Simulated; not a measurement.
**Single-point calculation of PtWS$_{4}$**

- system: PtWS$_{4}$ (P4/mmm, 6 atoms in the cell)
- method: DFT, PBE, plane waves, PAW

The structure was made by a generator, so it may or may not be a known phase.

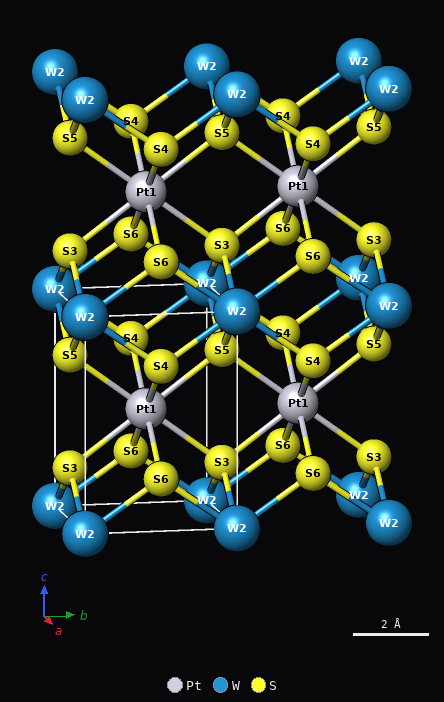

The structure (ball-and-stick view of the cell of the calculation, repeated 1 × 2 × 2, seen slightly off an axis; atoms are numbered from 1 in the order of the input). Near neighbours in the crystal (not all of them lie inside the picture): Pt has 8 S at 2.58 Å; W has 8 S at 2.52 Å; S has 2 Pt at 2.58 Å and 2 W at 2.52 Å.

### Outcome

| quantity | value |
| --- | --- |
| outcome | refused by the program |
| space group (tolerance 0.01 Å) | P4/mmm (123) |
| hardware | 1 thread of Intel Xeon @ 2.50GHz (Skylake/Cascade Lake), 16 GiB of memory available, shared host |

### What went wrong

This input holds a deliberate fault: a misspelt key (`scf.occupations`). The program refused the input: “YAML parse error: error: line 20 column 3: unknown field `Occupations`, expected one of max_iter, algorithm, n_extra_bands, self_checks, convergence, lower_state_search, omitted_lower_state_checks, lower_solution_reach, mixing, occupations, eigensolver, initial_density, exx --> <input>:20:3 | 18 | xc: pbe 19 | scf: 20 …”

### Input
```yaml
crystal:
  lattice:
    - [4.153574226, 0.0, 0.0]
    - [0.0, 4.153574226, 0.0]
    - [0.0, 0.0, 5.9208625211]
  atoms:
    - { symbol: Pt, position: [0.5, 0.5, 0.5] }
    - { symbol: W, position: [0.0, 0.0, 0.0] }
    - { symbol: S, position: [0.5, 0.0, 0.2404682506] }
    - { symbol: S, position: [0.0, 0.5, 0.7595317494] }
    - { symbol: S, position: [0.5, 0.0, 0.7595317494] }
    - { symbol: S, position: [0.0, 0.5, 0.2404682506] }
basis:
  ecutwfc: 420
kpoints:
  mp_grid: { grid: [10, 10, 6] }
hamiltonian:
  xc: pbe
scf:
  Occupations: { method: gaussian, width: 0.1 }
  max_iter: 75
output:
  forces: true
  eigenvalues: true
  stress: true
```

Run as:
```bash
dft run input.yaml --threads 1 --pin off --max-ram 2048MiB --backend cpu --events-out ev --progress --plain --runs-dir out
```

### Log
```
Error: YAML parse error: error: line 20 column 3: unknown field `Occupations`, expected one of max_iter, algorithm, n_extra_bands, self_checks, convergence, lower_state_search, omitted_lower_state_checks, lower_solution_reach, mixing, occupations, eigensolver, initial_density, exx
  --> <input>:20:3
   |
18 |   xc: pbe
19 | scf:
20 |   Occupations: { method: gaussian, width: 0.1 }
   |   ^ unknown field `Occupations`, expected one of max_iter, algorithm, n_extra_bands, self_checks, convergence, lower_state_search, omitted_lower_state_checks, lower_solution_reach, mixing, occupations, eigensolver, initial_density, exx
21 |   max_iter: 75
22 | output:
   |
```

Time and hardware: the run behind this (6 atoms in its input) lasted 0.03 s of wall time on one thread of Intel Xeon Platinum 8175M (Skylake/Cascade Lake). The machine was shared with other jobs. The program was a development build.
